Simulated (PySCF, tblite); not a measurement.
# C3H9BO2Si: geometry, infrared bands and NMR shifts

What infrared bands and NMR shifts should C3H9BO2Si (`C=C(C[SiH3])B(O)O`) show?

Programs: tblite 0.8.0 and PySCF 2.14.0, with density-fitted response routines of our own. Each step states its level of theory. These are calculated values for one molecule in the gas phase, unless marked as measured. Atoms are numbered from 0 throughout.

**1. The molecule as given**

16 atoms, charge 0, multiplicity 1; geometry from: force field or distance geometry start.

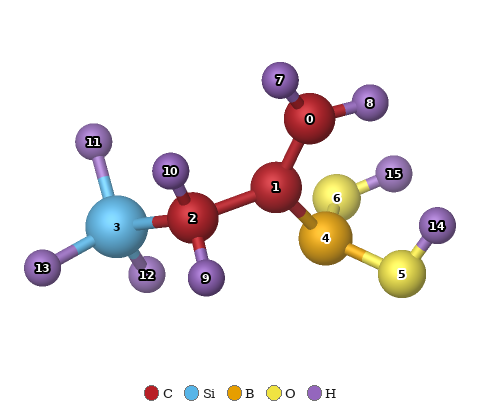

As it starts; carbon red, silicon blue, boron amber, oxygen yellow, hydrogen purple, atoms numbered.

**2. Optimising the geometry with GFN2-xTB**

The job: settings as JSON, then the geometry in Å.

```
{"job": {"kind": "relax", "xc": "GFN2-xTB", "basis": "xTB"}, "charge": 0, "multiplicity": 1}
C     -0.924300    -1.465200     0.518200
C     -0.287500    -0.301000     0.381500
C      1.169000    -0.147000     0.740900
Si     2.224300     0.397600    -0.671600
B     -1.084600     0.941200    -0.144400
O     -2.142500     1.377900     0.772100
O     -1.530100     0.870000    -1.565500
H     -0.456400    -2.366300     0.888200
H     -1.975500    -1.458100     0.235900
H      1.166300     0.575200     1.586600
H      1.500700    -1.161100     1.074800
H      2.329500    -0.746300    -1.608300
H      1.716700     1.595200    -1.349200
H      3.578600     0.680400    -0.116900
H     -2.793000     0.619600     0.801400
H     -2.498900     0.596800    -1.555000
```

Command:

```console
$ OMP_NUM_THREADS=1 python probes_run.py task.json out
```

This one command runs all jobs of the session in turn.

The program printed:

```text
step      E/eV     max force
  0    -600.84527    4.066
  1    -601.30926    2.642
  2    -601.52430    1.594
  3    -601.59953    1.059
  4    -601.73562    0.975
  5    -601.78786    0.922
  6    -601.93174    1.333
  7    -602.04120    1.460
  8    -602.09914    0.833
  9    -602.12771    0.664
 10    -602.14933    0.474
 11    -602.17002    0.495
 12    -602.20062    0.627
 13    -602.22858    0.550
 14    -602.25243    0.647
 15    -602.28448    0.645
 16    -602.33330    0.975
 17    -602.39115    1.124
 18    -602.48260    0.977
 19    -602.54875    1.562
 20    -602.61031    1.480
 21    -602.66675    1.025
 22    -602.71184    0.801
 23    -602.73984    0.651
 24    -602.76287    0.542
 25    -602.76784    0.787
 26    -602.78338    0.236
 27    -602.78942    0.317
 28    -602.80107    0.355
 29    -602.80698    0.257
 30    -602.81438    0.207
 31    -602.82053    0.222
 32    -602.82604    0.166
 33    -602.82976    0.149
 34    -602.83301    0.131
 35    -602.83643    0.145
 36    -602.84057    0.184
 37    -602.84468    0.153
 38    -602.84730    0.098
 39    -602.84863    0.087
 40    -602.84989    0.096
 41    -602.85198    0.128
 42    -602.85475    0.132
 43    -602.85718    0.120
 44    -602.85854    0.080
 45    -602.85927    0.073
 46    -602.85992    0.068
 47    -602.86058    0.053
 48    -602.86104    0.049
 49    -602.86140    0.049
 50    -602.86184    0.062
 51    -602.86242    0.066
 52    -602.86296    0.056
 53    -602.86336    0.045
 54    -602.86369    0.050
 55    -602.86409    0.060
 56    -602.86454    0.060
 57    -602.86492    0.048
 58    -602.86521    0.040
 59    -602.86552    0.053
 60    -602.86594    0.059
 61    -602.86644    0.073
 62    -602.86687    0.067
 63    -602.86721    0.049
 64    -602.86754    0.046
 65    -602.86797    0.071
 66    -602.86844    0.073
 67    -602.86888    0.070
 68    -602.86927    0.061
 69    -602.86961    0.052
 70    -602.86992    0.067
 71    -602.87017    0.056
 72    -602.87037    0.042
 73    -602.87055    0.043
 74    -602.87075    0.054
 75    -602.87101    0.079
 76    -602.87140    0.089
 77    -602.87195    0.074
 78    -602.87271    0.084
 79    -602.87366    0.075
 80    -602.87467    0.107
 81    -602.87557    0.104
 82    -602.87658    0.091
 83    -602.87813    0.114
 84    -602.87803    0.294
 85    -602.88236    0.177
 86    -602.88489    0.101
 87    -602.88771    0.343
 88    -602.89313    0.163
 89    -602.89562    0.125
 90    -602.89453    0.521
 91    -602.90223    0.193
 92    -602.90468    0.219
 93    -602.91084    0.331
 94    -602.91618    0.157
 95    -602.91875    0.320
 96    -602.92334    0.318
 97    -602.92724    0.149
 98    -602.92986    0.102
 99    -602.93137    0.166
100    -602.93231    0.132
101    -602.93358    0.192
102    -602.93563    0.256
103    -602.93818    0.171
104    -602.93965    0.203
105    -602.94095    0.103
106    -602.94209    0.110
107    -602.94355    0.107
108    -602.94449    0.062
109    -602.94563    0.065
110    -602.94671    0.079
111    -602.94797    0.082
112    -602.94946    0.093
113    -602.95056    0.092
114    -602.95167    0.068
115    -602.95212    0.046
116    -602.95232    0.038
117    -602.95244    0.033
118    -602.95260    0.029
119    -602.95282    0.030
120    -602.95312    0.036
121    -602.95346    0.038
122    -602.95378    0.037
123    -602.95407    0.043
124    -602.95434    0.034
125    -602.95465    0.035
126    -602.95505    0.051
127    -602.95553    0.053
128    -602.95603    0.052
129    -602.95636    0.029
130    -602.95633    0.129
131    -602.95674    0.047
132    -602.95692    0.034
133    -602.95737    0.027
134    -602.95762    0.039
135    -602.95800    0.054
136    -602.95829    0.060
137    -602.95856    0.052
138    -602.95882    0.041
139    -602.95924    0.047
140    -602.95992    0.059
141    -602.96096    0.084
142    -602.96222    0.093
143    -602.96321    0.105
144    -602.96381    0.139
145    -602.96469    0.061
146    -602.96519    0.056
147    -602.96572    0.052
148    -602.96608    0.054
149    -602.96649    0.050
150    -602.96707    0.043
151    -602.96760    0.037
152    -602.96808    0.055
153    -602.96863    0.066
154    -602.96933    0.060
155    -602.97001    0.059
156    -602.97055    0.053
157    -602.97097    0.045
158    -602.97142    0.052
159    -602.97213    0.061
160    -602.97296    0.068
161    -602.97366    0.084
162    -602.97425    0.067
163    -602.97493    0.074
164    -602.97575    0.077
165    -602.97651    0.066
166    -602.97697    0.039
167    -602.97722    0.032
168    -602.97735    0.029
169    -602.97745    0.024
170    -602.97754    0.025
171    -602.97764    0.026
172    -602.97775    0.032
173    -602.97788    0.028
174    -602.97802    0.027
175    -602.97814    0.023
176    -602.97823    0.019
177    -602.97828    0.012
178    -602.97831    0.011
179    -602.97834    0.012
180    -602.97837    0.009
```

Hardware: 1 thread of Arm Neoverse V1, shared host.

Along the way: (not every step is listed)

```csv
step,energy from step 0 (eV),largest force (eV/Å)
0,0.0000,4.0660
1,-0.4640,2.6417
2,-0.6790,1.5936
3,-0.7543,1.0588
4,-0.8904,0.9753
5,-0.9426,0.9216
6,-1.0865,1.3329
7,-1.1959,1.4595
8,-1.2539,0.8326
24,-1.9176,0.5423
40,-2.0046,0.0960
56,-2.0193,0.0605
72,-2.0251,0.0423
88,-2.0479,0.1635
104,-2.0944,0.2026
120,-2.1078,0.0358
136,-2.1130,0.0598
152,-2.1228,0.0552
168,-2.1321,0.0290
175,-2.1329,0.0228
176,-2.1330,0.0192
177,-2.1330,0.0124
178,-2.1330,0.0112
179,-2.1331,0.0116
180,-2.1331,0.0088
```

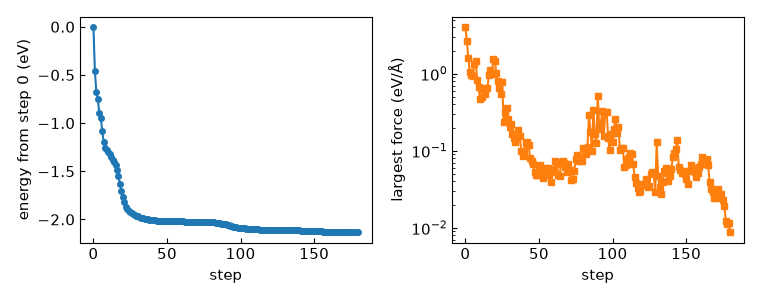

Energy and force, step by step.

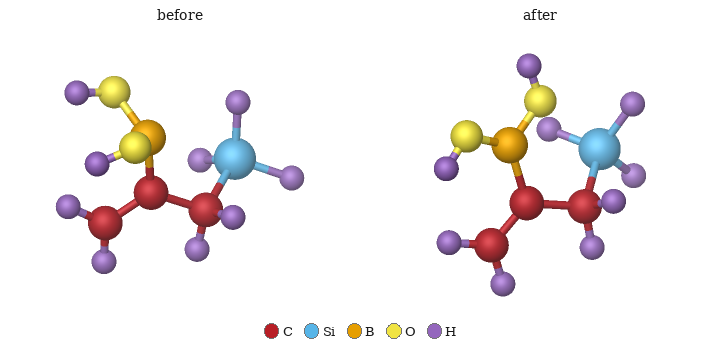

Before and after, at one scale.

Distances of close pairs at the start and the end, largest changes first:

```
   bond  before (Å)  after (Å)  change (Å)
  B4–O6       1.491      1.351      -0.140
  B4–O5       1.466      1.360      -0.106
 C2–Si3       1.845      1.913      +0.067
 O6–H15       1.007      0.958      -0.049
 O5–H14       1.000      0.956      -0.044
 C2–H10       1.118      1.091      -0.027
  C2–H9       1.112      1.091      -0.021
Si3–H11       1.482      1.462      -0.020
```

The final coordinates are the input of the step that follows.

**3. Vibrational analysis with GFN2-xTB**

The job: settings as JSON, then the geometry in Å.

```
{"job": {"kind": "ir", "xc": "GFN2-xTB", "basis": "xTB"}, "charge": 0, "multiplicity": 1}
C     -0.792354    -1.626385     1.039082
C     -0.373842    -0.443102     0.594269
C      1.041347     0.000871     0.762604
Si     1.865837     0.402123    -0.915875
B     -1.296080     0.535310    -0.226242
O     -2.655607     0.547368    -0.195728
O     -0.661489     1.409825    -1.037299
H     -0.138117    -2.313118     1.553873
H     -1.804908    -1.970862     0.891964
H      1.052180     0.913020     1.361635
H      1.611000    -0.754588     1.305992
H      1.236513    -0.322058    -2.019481
H      1.948634     1.839869    -1.162445
H      3.246498    -0.102607    -0.800641
H     -3.058978    -0.088956     0.392017
H     -1.228234     1.982234    -1.555137
```

The program printed:

```text
mode    cm-1     km/mol
  1      49.9      0.71
  2      79.6      4.17
  3     131.3     11.34
  4     211.6      0.09
  5     231.6      1.94
  6     274.2      0.21
  7     314.2      8.43
  8     425.0      4.29
  9     463.7      2.91
 10     540.6     36.71
 11     556.0     51.48
 12     566.6     25.29
 13     593.3     37.25
 14     617.8    262.78
 15     668.6     27.96
 16     699.4      6.89
 17     756.2    150.94
 18     780.3     78.44
 19     804.0    114.04
 20     828.6    322.33
 21     837.0    221.05
 22     890.6     26.49
 23     947.3     89.90
 24     951.1    134.32
 25     976.1     44.79
 26    1106.5     28.97
 27    1170.8    241.15
 28    1222.3     25.33
 29    1279.6    353.22
 30    1307.0    195.00
 31    1425.9     10.57
 32    1467.0      2.61
 33    1671.0     24.79
 34    2166.6    418.16
 35    2261.6    233.61
 36    2274.0    348.55
 37    2963.6     49.45
 38    2976.6     38.67
 39    3068.9     44.90
 40    3086.1     61.70
 41    3611.5     16.30
 42    3649.2     16.58
```

Which atoms move in the most intense modes:

```csv
cm⁻¹,km/mol,atoms
618,262.8,"H15 49 %, B4 15 %"
829,322.3,"H12 39 %, H13 30 %, H11 17 %"
837,221.1,"H13 44 %, H11 23 %, H12 14 %"
1171,241.2,"B4 21 %, C1 18 %, C2 15 %, H9 13 %"
1280,353.2,"B4 70 %, O6 14 %"
2167,418.2,H13 95 %
2262,233.6,H11 92 %
2274,348.6,H12 92 %
```

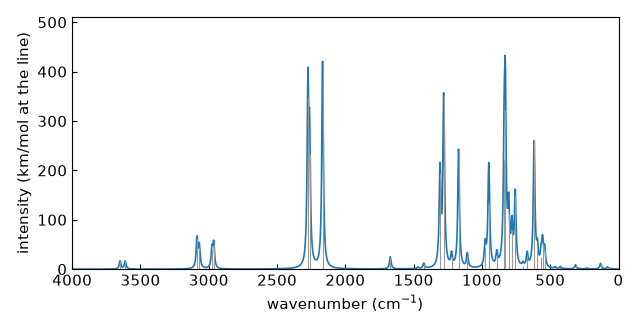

The infrared spectrum from these modes, unscaled. Lines are broadened to a width of 14 cm⁻¹ (Lorentzian).

**4. Nuclear shieldings: PBE0/pcSseg-1**

Settings changed since step 3:

```diff
@@ -1,2 +1,2 @@
-{"job": {"kind": "ir", "xc": "GFN2-xTB", "basis": "xTB"}, "charge": 0, "multiplicity": 1}
+{"job": {"kind": "nmr", "xc": "PBE0", "basis": "pcSseg-1"}, "charge": 0, "multiplicity": 1}
 C     -0.792354    -1.626385     1.039082
```

Level: GIAO PBE0/pcSseg-1 NMR shielding, non-relativistic, gas phase.

The program printed:

```text
coarse grid: 13720 points
cycle   1  E = -583.9108009484  dE =  7.958e-01  |g| = 8.619e-01  |ddm| = 3.481e+00
cycle   2  E = -583.8075703300  dE =  1.032e-01  |g| = 1.158e+00  |ddm| = 1.325e+00
cycle   3  E = -584.0484283196  dE = -2.409e-01  |g| = 8.631e-02  |ddm| = 8.181e-01
cycle   4  E = -584.0497693847  dE = -1.341e-03  |g| = 3.810e-02  |ddm| = 9.269e-02
cycle   5  E = -584.0501145922  dE = -3.452e-04  |g| = 1.179e-02  |ddm| = 3.863e-02
cycle   6  E = -584.0501440957  dE = -2.950e-05  |g| = 4.559e-03  |ddm| = 1.296e-02
cycle   7  E = -584.0501492977  dE = -5.202e-06  |g| = 6.351e-04  |ddm| = 4.301e-03
final grid: 127528 points
cycle   8  E = -584.1090973976  dE = -3.746e-05  |g| = 8.878e-03  |ddm| = 2.536e-02
cycle   9  E = -584.1090833637  dE =  1.403e-05  |g| = 1.221e-02  |ddm| = 1.580e-02
cycle  10  E = -584.1091146469  dE = -3.128e-05  |g| = 9.641e-04  |ddm| = 9.080e-03
cycle  11  E = -584.1091148278  dE = -1.809e-07  |g| = 2.946e-04  |ddm| = 8.343e-04
cycle  12  E = -584.1091148460  dE = -1.822e-08  |g| = 1.311e-04  |ddm| = 3.403e-04
cycle  13  E = -584.1091148501  dE = -4.105e-09  |g| = 2.497e-05  |ddm| = 1.310e-04
cycle  14  E = -584.1091148503  dE = -1.335e-10  |g| = 5.986e-06  |ddm| = 2.628e-05
converged SCF energy = -584.1091148503

GIAO shielding tensors (ppm)
atom      isotropic    diamagn.    paramagn.     s11        s22        s33       span
  0 C       59.681     253.664    -193.983    -53.808     82.833    150.018    203.826
  1 C       32.430     263.360    -230.930    -84.020      7.496    173.812    257.832
  2 C      164.412     251.169     -86.757    148.443    155.087    189.706     41.263
  3 Si     418.148     878.427    -460.279    381.214    407.662    465.567     84.353
  4 B       74.620     194.909    -120.289     61.992     69.062     92.806     30.814
  5 O      224.479     386.848    -162.370    110.484    268.142    294.810    184.326
  6 O      212.517     390.528    -178.011    129.740    236.760    271.051    141.310
  7 H       25.900      31.732      -5.831     22.865     24.884     29.952      7.087
  8 H       26.360      32.492      -6.132     23.254     25.107     30.720      7.466
  9 H       29.712      30.945      -1.234     26.798     27.406     34.930      8.131
 10 H       29.844      32.320      -2.477     25.498     29.052     34.982      9.484
 11 H       27.946      29.343      -1.398     24.897     27.141     31.800      6.903
 12 H       27.390      28.938      -1.548     23.800     26.398     31.973      8.173
 13 H       27.722      28.696      -0.974     23.888     25.882     33.397      9.509
 14 H       27.213      32.465      -5.253     20.354     24.788     36.496     16.142
 15 H       27.448      30.855      -3.407     21.387     23.664     37.292     15.905
```

Run time: 35 s. Hardware: 1 thread of Arm Neoverse V1, shared host; peak memory 0.77 GiB.

The references, computed at this level on geometries of the same kind, shield at (ppm): ¹H TMS 31.72, ¹³C TMS 186.9, ²⁹Si TMS 349.2, ¹⁷O H2O 336.1, ¹¹B BF3·OEt2 100.1. Their shielding less the atom's gives the shift. The references are single molecules in the gas phase, so shifts against H2O, NH3, PH3, H3PO4 or CFCl3 are not on the usual liquid scales and can be off by tens of ppm. Atoms listed in one row are averaged.

```
        atoms                                  environment  σ (ppm)  δ (ppm)  δ scaled to CDCl3
           C1              fully substituted alkene carbon     32.4    154.5              148.9
           C0                         terminal =CH2 carbon     59.7    127.2              122.3
           C2                 allylic sp3 CH2 bonded to Si    164.4     22.5               20.1
           H7           hydrogen on a terminal =CH2 carbon    25.90     5.82               5.59
           H8           hydrogen on a terminal =CH2 carbon    26.36     5.36               5.16
     H14, H15            hydrogen on an oxygen bonded to B    27.33     4.39                  –
H11, H12, H13            hydrogen on a silicon bonded to C    27.69     4.03                  –
      H9, H10  hydrogen on an allylic sp3 CH2 bonded to Si    29.78     1.94               1.93
          Si3                     silicon bonded to C, 3 H    418.1    -69.0                  –
           B4                       boron bonded to C, 2 O     74.6     25.4                  –
       O5, O6                        oxygen bonded to B, H    218.5    117.6                  –
```

The scaled column applies a straight-line fit of computed shieldings to shifts measured in CDCl3 (root-mean-square error 0.16 ppm for H, 1.9 ppm for C).

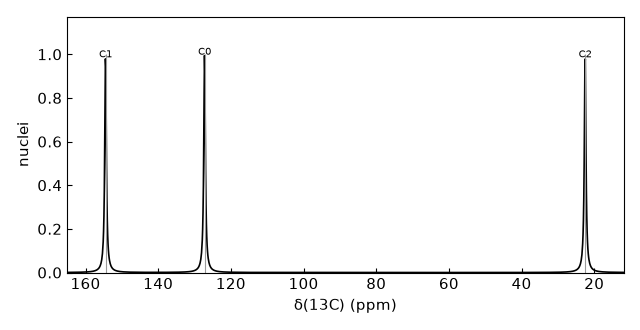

¹³C lines at the computed shifts, without couplings. Lines are broadened to a width of 0.53 ppm (Lorentzian).

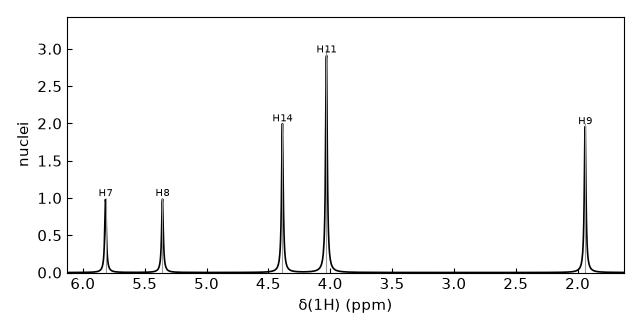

¹H lines at the computed shifts, without couplings. Lines are broadened to a width of 0.02 ppm (Lorentzian).

Charges from the same density, by scheme (e):

| atoms | Mulliken | IAO | Hirshfeld | ESP fit |
| --- | --- | --- | --- | --- |
| C0 | -0.11 | -0.31 | -0.11 | -0.55 |
| C1 | -0.50 | -0.12 | -0.07 | -0.07 |
| C2 | -0.43 | -0.53 | -0.16 | -0.21 |
| Si3 | 0.54 | 0.62 | 0.29 | 0.43 |
| B4 | 0.64 | 0.48 | 0.24 | 0.67 |
| O5, O6 | -0.42 | -0.54 | -0.23 | -0.68 |

ESP fit charges:

C0 -0.55; C1 -0.07; C2 -0.21; Si3 0.43; B4 0.67; O5 -0.71; O6 -0.64; H7 0.23; H8 0.18; H9 0.08; H10 0.09; H11 -0.10; H12 -0.12; H13 -0.16; H14 0.43; H15 0.45

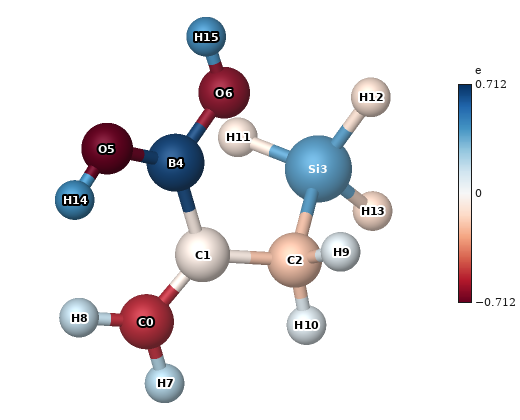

ESP fit charges, as colours on the atoms.

Mayer bond orders: C0–C1 1.97, C1–C2 1.04, C2–Si3 0.87, C1–B4 0.87, B4–O5 1.24, B4–O6 1.19.

**5. Summary of results**

```
                                                               quantity                             value
                              strongest single infrared mode (GFN2-xTB)             2167 cm⁻¹, 418 km/mol
                                           zero-point energy (GFN2-xTB)                     72.8 kcal/mol
                                 ¹³C shifts against TMS (PBE0/pcSseg-1)            154.5, 127.2, 22.5 ppm
 ¹H shifts against TMS (PBE0/pcSseg-1, means over atoms taken as alike)  5.82, 5.36, 4.39, 4.03, 1.94 ppm
                                ²⁹Si shifts against TMS (PBE0/pcSseg-1)                         -69.0 ppm
                            ¹¹B shifts against BF3·OEt2 (PBE0/pcSseg-1)                          25.4 ppm
¹⁷O shifts against H2O (PBE0/pcSseg-1, means over atoms taken as alike)                         117.6 ppm
```

**Reading.** Over 180 steps the energy fell by 2.133 eV; of the close pairs, B4–O6 changed most, 1.491 to 1.351 Å. All 42 modes are real, so the xTB geometry is a minimum. The strongest single mode, at 2167 cm⁻¹, moves mainly H13. Unscaled tight-binding wavenumbers are off by several per cent, some by more. Its intensities can rank the bands wrongly. C1 (fully substituted alkene carbon) lies farthest downfield among carbon, at 154.5 ppm; the olefinic region. At PBE0/pcSseg-1: The widest tensor belongs to C1: span 258 ppm, with a paramagnetic part of -231 ppm.
